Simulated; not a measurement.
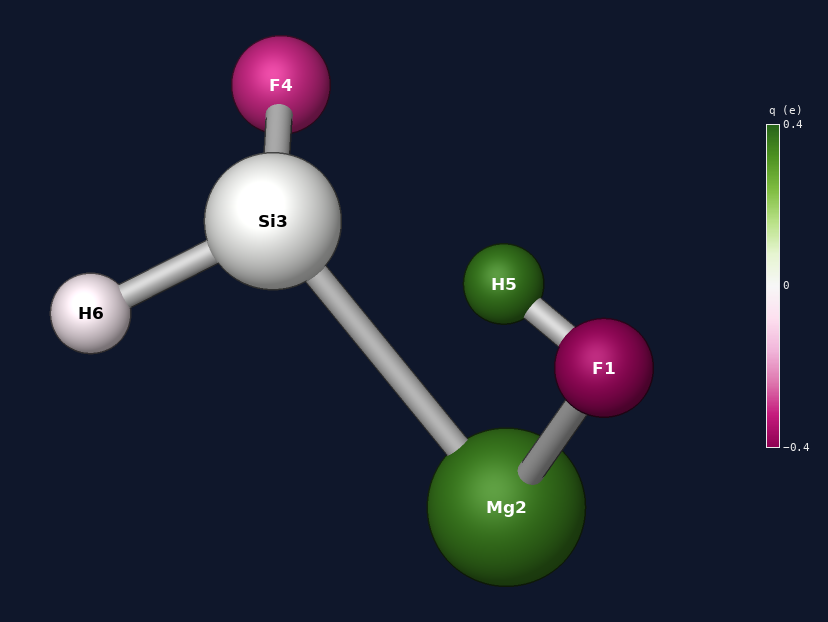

Atoms are coloured by their Mulliken charges. The computed structure is the end point of a PBE0-D4/def2-TZVP optimisation. No frequency run is at hand to confirm it as a minimum. Method: RKS PBE0-D4/def2-TZVP.

List the Mulliken charges.

```csv
atom,value (e)
F1,−0.38
Mg2,0.36
Si3,0.00
F4,−0.31
H5,0.37
H6,−0.04
```

Mulliken values depend strongly on the basis set and can even reverse the polarity of a bond.

The PBE0-D4/def2-TZVP run behind this (6 atoms in its input) needed 2.5 min (wall time) on 2 threads of Arm Neoverse V2. The host was shared, so the time is rough. The program was a development build.
